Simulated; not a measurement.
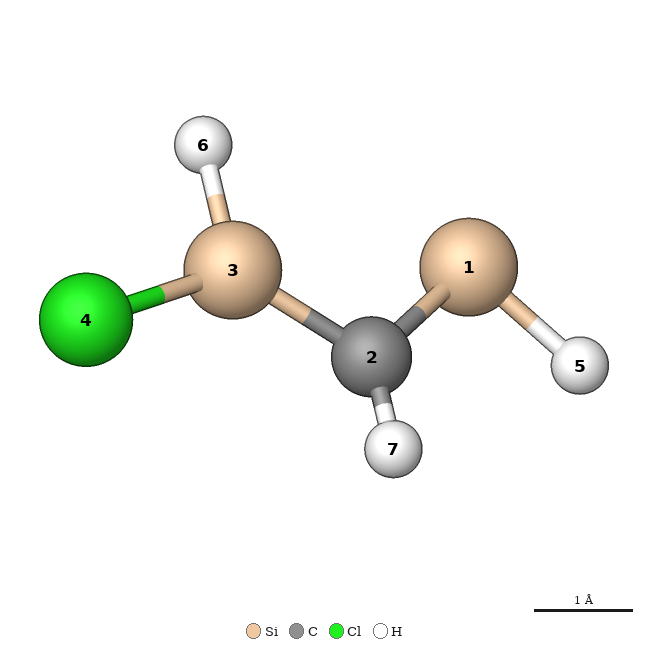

Atoms carry their numbers in the input. The computed structure is the end point of a PBE0-D4/def2-TZVP optimisation. No frequency run is at hand to confirm it as a minimum.

Give these bond angles: C2–Si1–H5, Si1–C2–Si3, Si1–C2–H7, Si3–C2–H7, C2–Si3–Cl4, C2–Si3–H6, Cl4–Si3–H6.

```
     angle  degrees
 C2–Si1–H5     96.1
Si1–C2–Si3    108.1
 Si1–C2–H7    128.4
 Si3–C2–H7    123.4
C2–Si3–Cl4    126.8
 C2–Si3–H6    123.4
Cl4–Si3–H6    109.8
```

The PBE0-D4/def2-TZVP run behind this (7 atoms in its input) needed 42 s (wall time) on 2 threads of Intel Xeon Platinum 8259CL. The host was shared, so the time is rough. The program was a development build.
